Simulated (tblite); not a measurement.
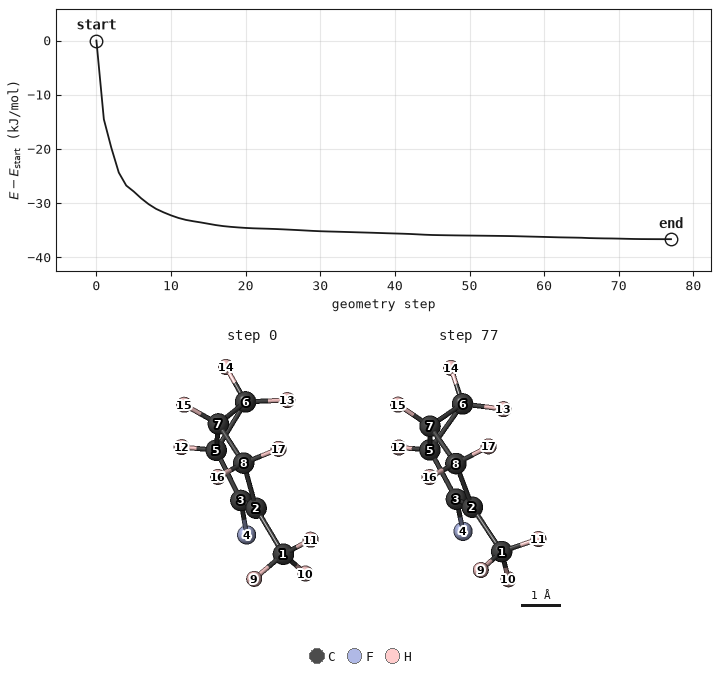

First and last geometry of a relaxation of C7H9F, with the history of the run. The picture is a ball-and-stick view, seen from a free direction.

Level of theory: GFN2-xTB geometry optimisation, gas phase (tblite). 

What do the curves and the structures tell?

Answer. It converged. The energy falls by 36.6 kJ/mol in 77 geometry steps. The largest move after the best rigid fit is that of H11, 0.50 Å. By element the largest moves are H 0.50 Å, C 0.13 Å, F 0.10 Å. Some distances before and after: C6–H14 1.120 → 1.079 Å, C5–H12 1.105 → 1.079 Å, C2–C8 1.484 → 1.509 Å, C2–C3 1.305 → 1.330 Å. Among the angles between lasting bonds that change: C3–C5–C6 121.7° → 114.0°, C6–C5–H12 114.4° → 120.6°, C7–C6–H14 111.8° → 117.9°. Among other motions, torsion angles change about C1–C2 by about 25°. The run took 0.42 s on 1 thread of Arm Neoverse V1 (shared host).
